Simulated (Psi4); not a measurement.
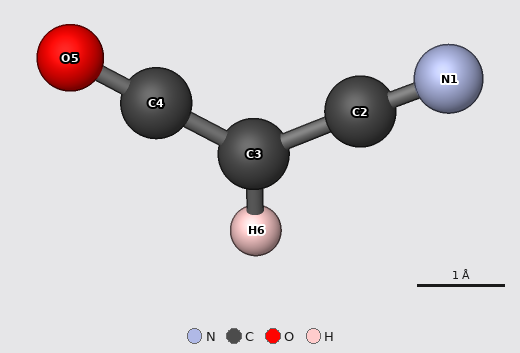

Fig. 1: The structure as given in the input (ball-and-stick view, seen at a tilt; atoms are numbered from 1 in the order of the input). Bond lengths as drawn: C–C 1.30 to 1.41 Å, C–H 1.08 Å, C–N 1.15 Å and C–O 1.15 Å.

# Energy and gradient calculation of C₃HNO

- system: C₃HNO, SMILES N#CC=C=O
- method: TPSSh/def2-TZVP, RKS (Psi4 1.11)

The geometry comes from this level: GFN2-xTB.

## What the program printed
```
Psi4 1.11 release

gradient() will perform analytic gradient computation.

   => Loading Basis Set <=

    Name: DEF2-TZVP
    Role: ORBITAL
    Keyword: BASIS

         ---------------------------------------------------------
                                   SCF
                              RKS Reference
                        1 Threads,   1525 MiB Core
         ---------------------------------------------------------

  ==> Geometry <==

    Molecular point group: c1
    Full point group: C1

    Geometry (in Angstrom), charge = 0, multiplicity = 1:

       Center              X                  Y                   Z               Mass
    ------------   -----------------  -----------------  -----------------  -----------------
         N            0.554820877482    -2.050789538981     0.915324100959    14.003074004430
         C            0.525670877482    -0.936999538981     0.650524100959    12.000000000000
         C            0.516570877482     0.436240461019     0.351834100959    12.000000000000
         C           -0.336529122518     0.947290461019    -0.491155899041    12.000000000000
         O           -1.093489122518     1.394030461019    -1.238825899041    15.994914619570
         H            1.242790877482     1.053340461019     0.856434100959     1.007825032230

  Running in c1 symmetry.

  Rotational constants: A =      1.01273  B =      0.09504  C =      0.08688 [cm^-1]
  Rotational constants: A =  30360.99506  B =   2849.07865  C =   2604.65955 [MHz]
  Nuclear repulsion =  125.850462873871692

  Charge       = 0
  Multiplicity = 1
  Electrons    = 34
  Nalpha       = 17
  Nbeta        = 17

  ==> Algorithm <==

  SCF Algorithm Type is DF.
  DIIS enabled.
  MOM disabled.
  Fractional occupation disabled.
  Guess Type is GWH.
  Energy threshold   = 1.00e-08
  Density threshold  = 1.00e-08
  Integral threshold = 1.00e-12

  ==> Primary Basis <==

  Basis Set: DEF2-TZVP
    Blend: DEF2-TZVP
    Number of shells: 59
    Number of basis functions: 161
    Number of Cartesian functions: 186
    Spherical Harmonics?: true
    Max angular momentum: 3

  ==> DFT Potential <==

   => LibXC <=

    Version 7.1.2

   => Composite Functional: TPSSH <=

    TPSSh Hyb-GGA Exchange-Correlation Functional

    Deriv               =              1
    GGA                 =           TRUE
    Meta                =           TRUE

    Exchange Hybrid     =           TRUE
    MP2 Hybrid          =          FALSE

   => Exchange Functionals <=

    0.9000   Tao, Perdew, Staroverov & Scuseria

   => Exact (HF) Exchange <=

    0.1000               HF

   => Correlation Functionals <=

    1.0000   Tao, Perdew, Staroverov & Scuseria

   => LibXC Density Thresholds  <==

    XC_HYB_MGGA_XC_TPSSH:  1.00E-15

   => Molecular Quadrature <=

    Radial Scheme          =       TREUTLER
    Pruning Scheme         =           NONE
    Nuclear Scheme         =       TREUTLER

    Blocking Scheme        =         OCTREE
    BS radius alpha        =              1
    Pruning alpha          =              1
    Radial Points          =             75
    Spherical Points       =            302
    Total Points           =         129711
    Total Blocks           =           1019
    Max Points             =            256
    Max Functions          =            156
    Weights Tolerance      =       1.00E-15

   => Loading Basis Set <=

    Name: (DEF2-TZVP AUX)
    Role: JKFIT
    Keyword: DF_BASIS_SCF

  ==> Integral Setup <==

  DFHelper Memory: AOs need 0.080 GiB; user supplied 0.080 GiB.
  SCF_SUBTYPE=INCORE selected. In-core MEM_DF algorithm will be used.
  Using in-core AOs.

  ==> MemDFJK: Density-Fitted J/K Matrices <==

    J tasked:                   Yes
    K tasked:                   Yes
    wK tasked:                   No
    Memory [MiB]:                82
    Algorithm:                 Core
    Schwarz Cutoff:           1E-12
    Mask sparsity (%):       3.6958
    Fitting Condition:        1E-10

   => Auxiliary Basis Set <=

  Basis Set: (DEF2-TZVP AUX)
    Blend: DEF2-UNIVERSAL-JKFIT
    Number of shells: 131
    Number of basis functions: 397
    Number of Cartesian functions: 473
    Spherical Harmonics?: true
    Max angular momentum: 4

  Cached 50.0% of DFT collocation blocks in 0.603 [GiB].

  Minimum eigenvalue in the overlap matrix is 6.5028209615E-05.
  Reciprocal condition number of the overlap matrix is 9.0221641785E-06.
    Using symmetric orthogonalization.

  ==> Pre-Iterations <==

  SCF Guess: Generalized Wolfsberg-Helmholtz applied to core Hamiltonian.

   -------------------------------------------------------
    Irrep   Nso     Nmo     Nalpha   Nbeta   Ndocc  Nsocc
   -------------------------------------------------------
     A        161     161      17      17      17       0
   -------------------------------------------------------
    Total     161     161      17      17      17       0
   -------------------------------------------------------

  ==> Iterations <==

                           Total Energy        Delta E     RMS |[F,P]|

   @DF-RKS iter   1:  -231.24449976744557   -2.31244e+02   1.13720e-01 ADIIS
   @DF-RKS iter   2:  -208.00766139174399    2.32368e+01   3.41342e-02 ADIIS/DIIS
   @DF-RKS iter   3:  -202.03526376211190    5.97240e+00   4.45083e-02 ADIIS/DIIS
   @DF-RKS iter   4:  -237.34880538392215   -3.53135e+01   1.73543e-02 ADIIS/DIIS
   @DF-RKS iter   5:  -240.77333566495025   -3.42453e+00   1.83908e-02 ADIIS/DIIS
   @DF-RKS iter   6:  -243.17043282141549   -2.39710e+00   1.12635e-02 ADIIS/DIIS
   @DF-RKS iter   7:  -244.49975599868822   -1.32932e+00   6.05245e-03 ADIIS/DIIS
   @DF-RKS iter   8:  -244.75258179553009   -2.52826e-01   4.47188e-03 ADIIS/DIIS
   @DF-RKS iter   9:  -244.93922058136832   -1.86639e-01   5.95239e-04 ADIIS/DIIS
   @DF-RKS iter  10:  -244.94195246565781   -2.73188e-03   2.29789e-04 ADIIS/DIIS
   @DF-RKS iter  11:  -244.94265737968448   -7.04914e-04   4.84092e-05 DIIS
   @DF-RKS iter  12:  -244.94266071132651   -3.33164e-06   4.63880e-05 DIIS
   @DF-RKS iter  13:  -244.94268599951315   -2.52882e-05   1.08699e-05 DIIS
   @DF-RKS iter  14:  -244.94268748163083   -1.48212e-06   2.14304e-06 DIIS
   @DF-RKS iter  15:  -244.94268753821754   -5.65867e-08   3.69896e-07 DIIS
   @DF-RKS iter  16:  -244.94268754018469   -1.96715e-09   3.50228e-08 DIIS
   @DF-RKS iter  17:  -244.94268754019782   -1.31308e-11   1.51609e-08 DIIS
   @DF-RKS iter  18:  -244.94268754020092   -3.09797e-12   3.30346e-09 DIIS
  Energy and wave function converged.

  ==> Post-Iterations <==

   Electrons on quadrature grid:
      Ntotal   =   33.9999994603 ; deviation = -5.397e-07

    Orbital Energies [Eh]
    ---------------------

    Doubly Occupied:

       1A    -19.167732     2A    -14.252006     3A    -10.279348
       4A    -10.182701     5A    -10.161994     6A     -1.145079
       7A     -0.901056     8A     -0.827407     9A     -0.619985
      10A     -0.545378    11A     -0.527976    12A     -0.484753
      13A     -0.454530    14A     -0.372062    15A     -0.354047
      16A     -0.338600    17A     -0.266621

    Virtual:

      18A     -0.101525    19A     -0.034815    20A      0.005555
      21A      0.024604    22A      0.077644    23A      0.095517
      24A      0.097788    25A      0.174593    26A      0.177345
      27A      0.214883    28A      0.230801    29A      0.246257
      30A      0.250091    31A      0.272282    32A      0.272710
      33A      0.318168    34A      0.332274    35A      0.371552
      36A      0.391989    37A      0.432560    38A      0.459850
      39A      0.467241    40A      0.494622    41A      0.499836
      42A      0.508056    43A      0.568951    44A      0.584229
      45A      0.644057    46A      0.655425    47A      0.680949
      48A      0.716015    49A      0.759041    50A      0.797910
      51A      0.817322    52A      0.834238    53A      0.852871
      54A      0.957387    55A      1.060519    56A      1.081595
      57A      1.112271    58A      1.140921    59A      1.168632
      60A      1.197428    61A      1.238073    62A      1.275965
      63A      1.291229    64A      1.321776    65A      1.341197
      66A      1.350063    67A      1.391739    68A      1.428245
      69A      1.439285    70A      1.467582    71A      1.537913
      72A      1.560518    73A      1.593399    74A      1.639526
      75A      1.778854    76A      1.789625    77A      1.856376
      78A      1.921365    79A      1.925932    80A      2.037918
      81A      2.062441    82A      2.111724    83A      2.160835
      84A      2.264227    85A      2.318849    86A      2.357281
      87A      2.385222    88A      2.390620    89A      2.471554
      90A      2.525087    91A      2.555321    92A      2.603714
      93A      2.632632    94A      2.664634    95A      2.675455
      96A      2.705963    97A      2.747118    98A      2.795883
      99A      2.832300   100A      2.841391   101A      2.894014
     102A      2.909236   103A      2.930398   104A      2.963046
     105A      2.969190   106A      2.978465   107A      3.010933
     108A      3.064310   109A      3.075711   110A      3.076928
     111A      3.112708   112A      3.160837   113A      3.175222
     114A      3.330506   115A      3.360772   116A      3.465810
     117A      3.476600   118A      3.551578   119A      3.680739
     120A      3.692664   121A      3.720990   122A      3.768207
     123A      3.827310   124A      4.003071   125A      4.008479
     126A      4.132255   127A      4.165822   128A      4.344330
     129A      4.440153   130A      4.473047   131A      4.520011
     132A      4.551275   133A      4.565382   134A      4.616001
     135A      4.773407   136A      4.891879   137A      4.949083
     138A      5.101250   139A      5.103779   140A      5.159277
     141A      5.215982   142A      5.325287   143A      5.580473
     144A      5.594172   145A      5.690649   146A      5.738955
     147A      5.822277   148A      6.134016   149A      6.241569
     150A      6.262177   151A      6.499628   152A      6.572849
     153A      6.606060   154A      6.777761   155A      6.803909
     156A      7.181568   157A     22.816230   158A     23.346163
     159A     23.567962   160A     32.166742   161A     43.970353

    Final Occupation by Irrep:
              A
    DOCC [    17 ]
    NA   [    17 ]
    NB   [    17 ]

  @DF-RKS Final Energy:  -244.94268754020092

   => Energetics <=

    Nuclear Repulsion Energy =            125.8504628738716917
    One-Electron Energy =                -579.9261011587559551
    Two-Electron Energy =                 238.1611742290343443
    DFT Exchange-Correlation Energy =     -29.0282234843510381
    Empirical Dispersion Energy =           0.0000000000000000
    VV10 Nonlocal Energy =                  0.0000000000000000
    Total Energy =                       -244.9426875402009216

Computation Completed

Properties will be evaluated at   0.000000,   0.000000,   0.000000 [a0]

Properties computed using the SCF density matrix

 Multipole Moments:

 ------------------------------------------------------------------------------------
     Multipole            Electronic (a.u.)      Nuclear  (a.u.)        Total (a.u.)
 ------------------------------------------------------------------------------------

 L = 1.  Multiply by 2.5417464519 to convert [e a0] to [Debye]
 Dipole X            :         -0.9966318            1.1582128            0.1615810
 Dipole Y            :          0.4075650            1.0001294            1.4076944
 Dipole Z            :         -0.9512399            0.7942697           -0.1569702
 Magnitude           :                                                    1.4256057

 ------------------------------------------------------------------------------------

	total time  =         50 seconds =       0.83 minutes

         ------------------------------------------------------------
                                   SCF GRAD
         ------------------------------------------------------------

  ==> Geometry <==

    Molecular point group: c1
    Full point group: C1

    Geometry (in Angstrom), charge = 0, multiplicity = 1:

       Center              X                  Y                   Z               Mass
    ------------   -----------------  -----------------  -----------------  -----------------
         N            0.554820877482    -2.050789538981     0.915324100959    14.003074004430
         C            0.525670877482    -0.936999538981     0.650524100959    12.000000000000
         C            0.516570877482     0.436240461019     0.351834100959    12.000000000000
         C           -0.336529122518     0.947290461019    -0.491155899041    12.000000000000
         O           -1.093489122518     1.394030461019    -1.238825899041    15.994914619570
         H            1.242790877482     1.053340461019     0.856434100959     1.007825032230

  Nuclear repulsion =  125.850462873871692

  ==> Basis Set <==

  Basis Set: DEF2-TZVP
    Blend: DEF2-TZVP
    Number of shells: 59
    Number of basis functions: 161
    Number of Cartesian functions: 186
    Spherical Harmonics?: true
    Max angular momentum: 3

  ==> DFJKGrad: Density-Fitted SCF Gradients <==

    Gradient:                    1
    J tasked:                  Yes
    K tasked:                  Yes
    wK tasked:                  No
    Integrals threads:           1
    Memory [MiB]:             1144
    Schwarz Cutoff:          1E-12
    Fitting Condition:       1E-10

   => Auxiliary Basis Set <=

  Basis Set: (DEF2-TZVP AUX)
    Blend: DEF2-UNIVERSAL-JKFIT
    Number of shells: 131
    Number of basis functions: 397
    Number of Cartesian functions: 473
    Spherical Harmonics?: true
    Max angular momentum: 4

  ==> DFT Potential <==

   => LibXC <=

    Version 7.1.2

   => Composite Functional: TPSSH <=

    TPSSh Hyb-GGA Exchange-Correlation Functional

    Deriv               =              1
    GGA                 =           TRUE
    Meta                =           TRUE

    Exchange Hybrid     =           TRUE
    MP2 Hybrid          =          FALSE

   => Exchange Functionals <=

    0.9000   Tao, Perdew, Staroverov & Scuseria

   => Exact (HF) Exchange <=

    0.1000               HF

   => Correlation Functionals <=

    1.0000   Tao, Perdew, Staroverov & Scuseria

   => LibXC Density Thresholds  <==

    XC_HYB_MGGA_XC_TPSSH:  1.00E-15

   => Molecular Quadrature <=

    Radial Scheme          =       TREUTLER
    Pruning Scheme         =           NONE
    Nuclear Scheme         =       TREUTLER

    Blocking Scheme        =         OCTREE
    BS radius alpha        =              1
    Pruning alpha          =              1
    Radial Points          =             75
    Spherical Points       =            302
    Total Points           =         129711
    Total Blocks           =           1019
    Max Points             =            256
    Max Functions          =            156
    Weights Tolerance      =       1.00E-15

  -Total Gradient:
     Atom            X                  Y                   Z
    ------   -----------------  -----------------  -----------------
       1       -0.001075295967     0.030366168817    -0.007297208746
       2        0.003207542271    -0.021320277665     0.007210704047
       3       -0.017082501739     0.008685495879    -0.016732666375
       4        0.015024661038    -0.009193858098     0.014972620265
       5        0.000524873104    -0.001453508515     0.000765496095
       6       -0.000544683109    -0.007017782272     0.001113331031

	total time  =          7 seconds =       0.12 minutes

    Psi4 run time: 0:00:57.64
```

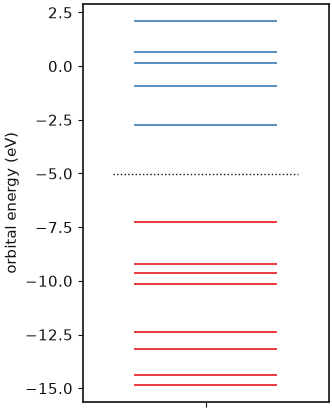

Fig. 2: Orbital energies near the frontier; the dotted line parts filled from empty levels, and levels within 0.02 eV of each other stand side by side. Highest filled −7.26 eV, lowest empty −2.76 eV, 4.50 eV apart.

This output came from the following input.

## Input (calc.inp)
```
memory 1600 mb

molecule {
  N      0.319850    -2.191310     0.741300
  C      0.290700    -1.077520     0.476500
  C      0.281600     0.295720     0.177810
  C     -0.571500     0.806770    -0.665180
  O     -1.328460     1.253510    -1.412850
  H      1.007820     0.912820     0.682410
  symmetry c1
}

set globals {
  basis    def2-TZVP
  scf_type df
  guess    gwh
}

gradient("tpssh")
```

Run as:
```bash
psi4 -n 1 calc.inp calc.out
```

## Summary

| quantity | value |
| --- | --- |
| outcome | converged |
| total energy | −244.942688 hartree |
| basis functions | 161 |
| largest force | 1.607 eV/Å |
| HOMO | −7.26 eV |
| LUMO | −2.76 eV |
| dipole moment | 3.62 D |
| hardware | 1 thread of Intel Xeon @ 2.50GHz (Skylake/Cascade Lake), 16 GiB of memory available, shared host |
| wall time | 60 s |
| peak memory | 0.9 GiB |
